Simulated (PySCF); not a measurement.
CH4O: NMR shielding calculation

CH4O (methanol), SMILES CO, computed with GIAO PBE0/pcSseg-1 NMR shielding, non-relativistic, gas phase (PySCF 2.14.0).

The geometry comes from this level: GFN2-xTB, MD frame at 250 fs, 400 K. It belongs to a series of runs on one base structure; here: MD frame at 250 fs, 400 K. Figures and captions count atoms from 1; the log counts them from 0 in places.

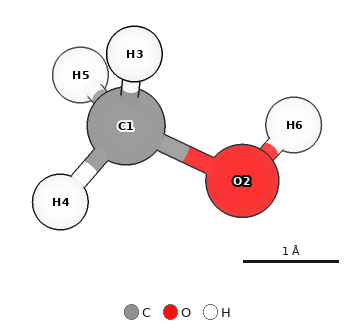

*The structure as given in the input (ball-and-stick view, seen at a tilt; atoms are numbered from 1 in the order of the input).*

Bond lengths as drawn: C–H 1.09 to 1.11 Å, C–O 1.37 Å and H–O 0.92 Å.

### Input file
```
{"job": {"kind": "nmr", "xc": "PBE0", "basis": "pcSseg-1", "pop": false}, "charge": 0, "multiplicity": 1}
C     -1.020300    -0.760600     0.194700
O      0.344400    -0.868300     0.301600
H     -1.357600     0.193400     0.625300
H     -1.471000    -1.597400     0.770200
H     -1.461100    -0.764300    -0.802100
H      0.748200    -0.310900    -0.306100
```

The first line tells a small driver script what to run in PySCF; the rest is the geometry in Å.

Run as:
```bash
OMP_NUM_THREADS=1 python <driver script> task.json out
```

### The program's output
```
coarse grid: 4656 points
cycle   1  E = -115.4890434788  dE =  1.454e-01  |g| = 5.776e-01  |ddm| = 1.867e+00
cycle   2  E = -115.4471200975  dE =  4.192e-02  |g| = 7.650e-01  |ddm| = 8.357e-01
cycle   3  E = -115.5476919407  dE = -1.006e-01  |g| = 3.823e-02  |ddm| = 4.958e-01
cycle   4  E = -115.5479265887  dE = -2.346e-04  |g| = 1.449e-02  |ddm| = 2.660e-02
cycle   5  E = -115.5479724977  dE = -4.591e-05  |g| = 3.788e-03  |ddm| = 1.127e-02
cycle   6  E = -115.5479756062  dE = -3.108e-06  |g| = 1.852e-04  |ddm| = 2.370e-03
final grid: 43904 points
cycle   7  E = -115.5701256512  dE = -9.474e-06  |g| = 6.492e-03  |ddm| = 9.759e-03
cycle   8  E = -115.5701210135  dE =  4.638e-06  |g| = 8.301e-03  |ddm| = 7.261e-03
cycle   9  E = -115.5701335791  dE = -1.257e-05  |g| = 4.810e-04  |ddm| = 4.110e-03
cycle  10  E = -115.5701336252  dE = -4.610e-08  |g| = 6.701e-05  |ddm| = 3.588e-04
cycle  11  E = -115.5701336261  dE = -9.593e-10  |g| = 8.076e-06  |ddm| = 5.075e-05
```

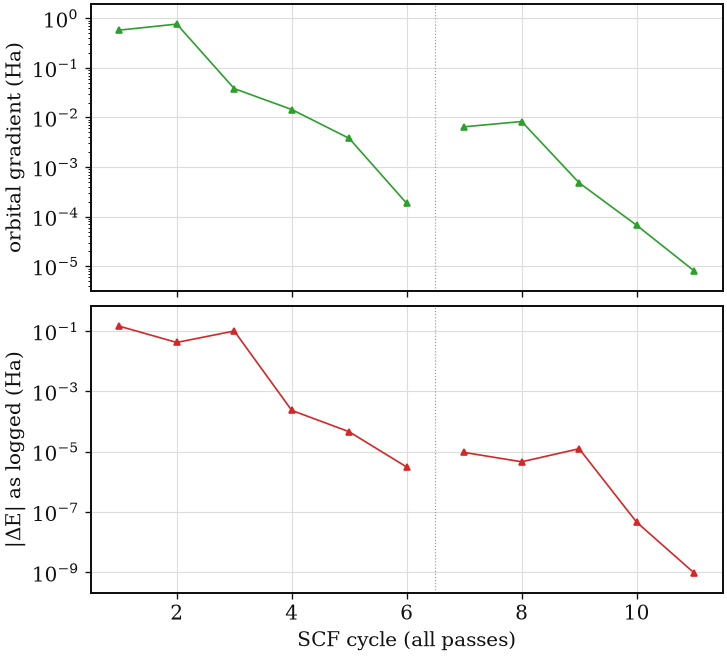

*Convergence of the self-consistent field: orbital gradient and size of the energy change against the SCF cycle. The dotted line marks the change from a coarse to the final integration grid.*

The first 6 cycles use a coarse grid, the final grid takes over at cycle 7, and the field converges after 11 cycles in all.

```
converged SCF energy = -115.5701336261

GIAO shielding tensors (ppm)
atom      isotropic    diamagn.    paramagn.     s11        s22        s33       span
  0 C      135.272     242.883    -107.611    106.196    115.173    184.447     78.251
  1 O      353.272     388.397     -35.125    309.896    333.377    416.544    106.649
  2 H       27.851      29.228      -1.377     23.353     26.169     34.032     10.679
  3 H       27.597      27.314       0.283     24.160     25.485     33.147      8.987
  4 H       28.258      29.025      -0.768     24.901     26.102     33.770      8.870
  5 H       33.667      35.054      -1.386     23.496     30.064     47.442     23.946
```

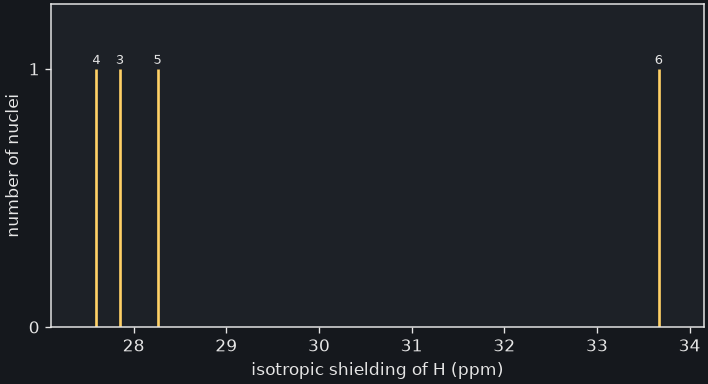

*Isotropic shieldings of the hydrogen nuclei in this fixed geometry, labelled by atom number; shielding grows to the right, so chemical shift grows to the left.*

The least shielded is H4 (27.6 ppm), the most shielded H6 (33.7 ppm).

### Summary

- outcome: converged
- total energy: −115.570134 hartree
- HOMO: −7.70 eV
- LUMO: 1.61 eV
- dipole moment: 1.69 D
- isotropic shielding, C: 135.3 ppm
- isotropic shielding, O: 353.3 ppm
- isotropic shielding, H: 27.6 to 33.7 ppm
- hardware: 1 CPU thread, shared host
- wall time: 2.7 s
- peak memory: 0.28 GiB

Hardware used: one thread of AMD EPYC. The machine was shared with other jobs.
